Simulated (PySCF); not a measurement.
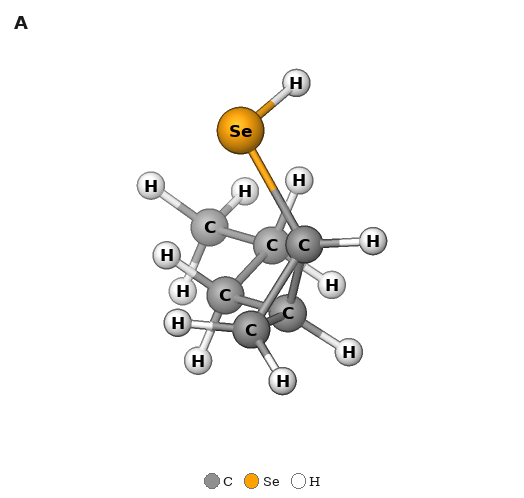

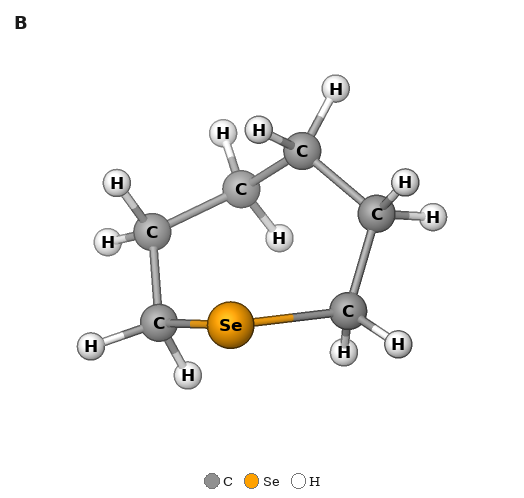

Atoms fade into the background with distance from the viewer. The computed structure is the end point of a PBE0-D3(BJ)/def2-SVP optimisation. No frequency run is at hand to confirm it as a minimum.

**Can A be turned into B by a rotation alone?**

No. They are constitutional isomers of C6H12Se: A is CCC[C@@H]1C[C@@H]1[SeH], B is C1CCC[Se]CC1

Time and hardware: of two timed runs behind this (PBE0-D3(BJ)/def2-SVP geometry optimisation), the shorter needed 1.9 min of wall time and the longer 3.7 min, on one thread of Arm Neoverse N1 or Arm Neoverse V1. Shared hosts.
